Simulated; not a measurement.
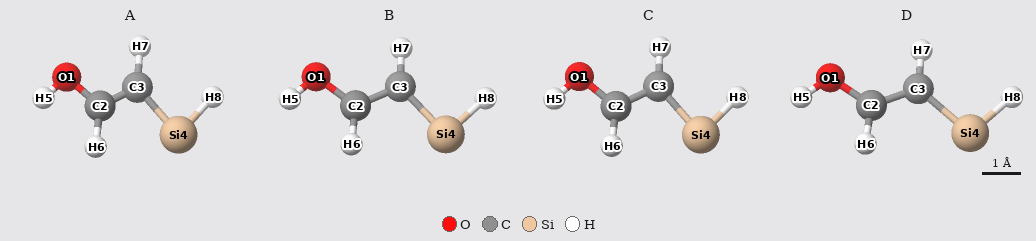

4 geometries from one relaxation of C$_{2}$H$_{4}$OSi, in shuffled order. The picture is a ball-and-stick view, seen at a tilt.



Method: RKS PBE-D4/def2-SVP. Set-up: force threshold 0.03 eV/Å; at most 250 steps.

### Put them in the order of the run, from the start to the converged end.

A, C, B, D. They are steps 0, 1, 2, 7, at +524.6 kJ/mol, +140.7 kJ/mol, +38.7 kJ/mol relative to the last. The atom that moves furthest after the best rigid fit is H8 (0.60 Å). Largest moves by element: H 0.60 Å, Si 0.40 Å, O 0.36 Å, C 0.15 Å. Among the contacts that change: C2–Si4 2.252 → 2.764 Å, O1–C3 1.921 → 2.389 Å, C2–C3 1.153 → 1.367 Å, O1–C2 1.205 → 1.345 Å. Bond angles that change, for instance: C2–C3–Si4 100.7° → 116.7°, C3–Si4–H8 79.6° → 95.3°, C2–O1–H5 94.4° → 109.5°. After 7 geometry steps the energy has fallen by 524.6 kJ/mol. The largest force component goes from 20 to 0.01 eV/Å. Cost: 12 s on 2 threads of Arm Neoverse V1, with other jobs on the host.
